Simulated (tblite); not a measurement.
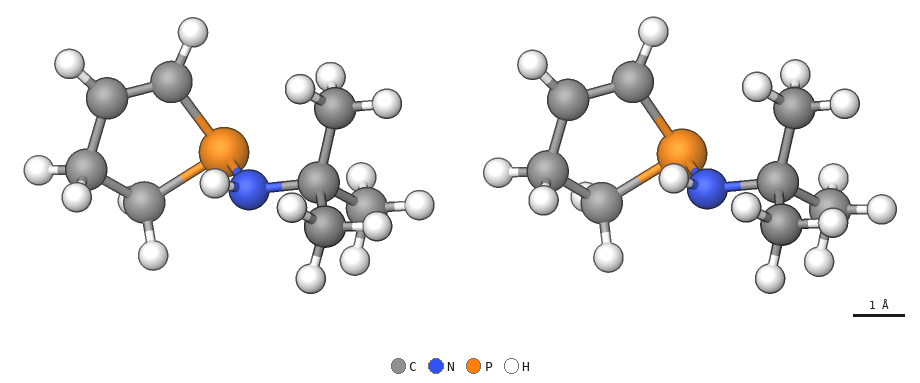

Two geometries of C₈H₁₆NP, drawn at one scale. One is the start of a relaxation, the other its converged end. The picture is a ball-and-stick view, seen at a tilt.

These are results of GFN2-xTB geometry optimisation, gas phase in tblite 0.8.0, not measurements. 

Q: Which geometry has the lower energy?

A: The left one is the relaxed one. The atom that moves furthest after the best rigid fit is an H atom (0.24 Å). Largest moves by element: H 0.24 Å, P 0.10 Å, C 0.09 Å, N 0.07 Å. Near-neighbour distances that change, for instance: C–H 1.110 → 1.087 Å, C–P 1.861 → 1.837 Å, C–C 1.347 → 1.325 Å, C–N 1.475 → 1.459 Å. Among the angles between lasting bonds that change: C–C–N 112.7° → 108.2°, N–P–C 96.8° → 101.1°, P–C–H 124.8° → 121.3°. After 82 geometry steps the energy has fallen by 4.01 kcal/mol. Cost: 0.86 s on 1 thread of Arm Neoverse V1, with other jobs on the host.
